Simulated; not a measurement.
# H-GeGe-H chair 3 layers: electron bands

H-GeGe-H chair 3 layers; a = 4.047 Å in the plane. The plot shows bands calculated with the PBE functional (a plane-wave cutoff of 420 eV and 12 × 12 × 1 k-points). Zero is the top of the valence band.

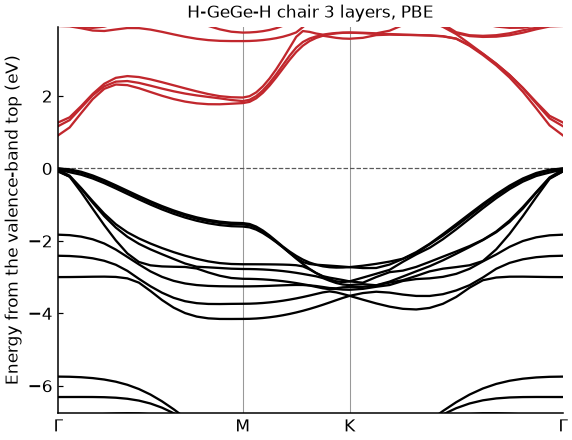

**Where on the path does the valence band peak?** At Γ.

**Where does the lowest empty state lie?** At Γ.

**Is the gap on this path direct, and how large is it?** Direct, 0.91 eV.

Gaps from PBE tend to fall short of measured ones, often by a third or more. Spin–orbit coupling isn't included.

Cost of the run (SCF, bands and DOS, PBE-D3(BJ), GeH, 12 atoms, k-mesh 12×12×1, cutoff 420 eV): 45 s of wall time on 4 threads of Intel Xeon at 2.50GHz (Skylake/Cascade Lake), shared host.
